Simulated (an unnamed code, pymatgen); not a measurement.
## What does AlTlVS4 look like in a diffractometer?

Space group R3m (no. 160), a = 3.7006 Å, c = 41.6566 Å.

| site | atom | x | y | z |
| --- | --- | --- | --- | --- |
| 3a | Tl | 2/3 | 1/3 | 0.3233 |
| 3a | V | 2/3 | 1/3 | 0.1068 |
| 3a | S | 2/3 | 1/3 | 0.0582 |
| 3a | S | 0 | 0 | 0.2808 |
| 3a | S | 0 | 0 | 0.1261 |
| 3a | S | 2/3 | 1/3 | 0.2057 |
| 3a | Al | 0 | 0 | 0.2289 |

The structure is made up (other elements in a known structure type) and was relaxed with DFT (PBEsol) in that symmetry; it need not be stable.

Predict the lines for neutrons of λ = 2.41 Å, 10° to 70° (lines of intensity 1 or more), with isotropic B of 0.57 Å² (Tl), 1.08 Å² (V), 1.06 Å² (S) and 0.87 Å² (Al).

| 2θ (°) | d (Å) | I | hkl |
| --- | --- | --- | --- |
| 19.990 | 6.9428 | 9.0 | 006 |
| 30.181 | 4.6285 | 25.9 | 009 |
| 40.623 | 3.4714 | 18.2 | 0 0 12 |
| 44.309 | 3.1954 | 69.0 | 101 |
| 46.332 | 3.0631 | 44.7 | 104 |
| 47.513 | 2.9912 | 1.8 | 015 |
| 50.561 | 2.8217 | 89.5 | 107 |
| 51.431 | 2.7771 | 13.2 | 0 0 15 |
| 52.399 | 2.7293 | 100.0 | 018 |
| 56.639 | 2.5401 | 13.3 | 1 0 10 |
| 59.018 | 2.4464 | 11.4 | 0 1 11 |
| 62.756 | 2.3143 | 9.2 | 0 0 18 |
| 64.251 | 2.2660 | 14.9 | 1 0 13 |
| 67.092 | 2.1806 | 30.0 | 0 1 14 |

The strongest lines are 018 at 52.40°, 107 at 50.56° and 101 at 44.31°. Calculated with pymatgen: kinematic powder neutron diffraction, constant wavelength, bound coherent scattering lengths of natural elements, Lorentz factor 1/(sin² θ cos θ), nuclear scattering alone. In this Laue class inequivalent planes fall at the same angle; a line is named by one strong member, which may differ between radiations.

Intensity goes as |F|² × multiplicity × Lorentz factor, with F = Σ b exp(−B s²) × Σ exp 2πi(hx + ky + lz) over the elements, s = sin θ/λ (b in fm):

| hkl | s (Å⁻¹) | Tl: b·T × phase sum | V: b·T × phase sum | S: b·T × phase sum | Al: b·T × phase sum | abs F | m | L | I |
| --- | --- | --- | --- | --- | --- | --- | --- | --- | --- |
| 018 | 0.183 | 8.61 × (2.63-1.44i) | -0.37 × (1.15+2.77i) | 2.75 × (6.95-0.08i) | 3.35 × (1.47-2.62i) | 51.4 | 6 | 5.7 | 100.0 |
| 006 | 0.072 | 8.75 × (2.79-1.10i) | -0.38 × (-1.90-2.32i) | 2.83 × (-2.52-0.32i) | 3.43 × (-2.10+2.14i) | 11.0 | 2 | 33.7 | 9.0 |
| 015 | 0.167 | 8.64 × (2.85-0.93i) | -0.37 × (2.02-2.22i) | 2.76 × (-8.59-0.32i) | 3.37 × (1.84+2.37i) | 6.4 | 6 | 6.7 | 1.8 |

For 018, |F| is 73 % of what all atoms in phase would give; for 015 it is 9 %.

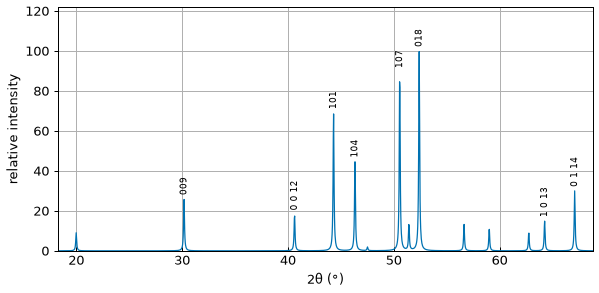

The lines, drawn with a common width; the strongest carry their indices.

Run times and hardware (AlTlVS4), all on 4 threads of Arm Neoverse V1, shared host:

| program | run | level | atoms | k-mesh | cutoff | wall time |
| --- | --- | --- | --- | --- | --- | --- |
| pymatgen | neutron powder pattern | – | – | – | – | 1.4 s |
| unnamed code | cell relaxation | PBEsol, spin-polarised | 7 | 8×8×8 | 420 eV | 6.7 min |

[A formula made up here can match a known compound.]
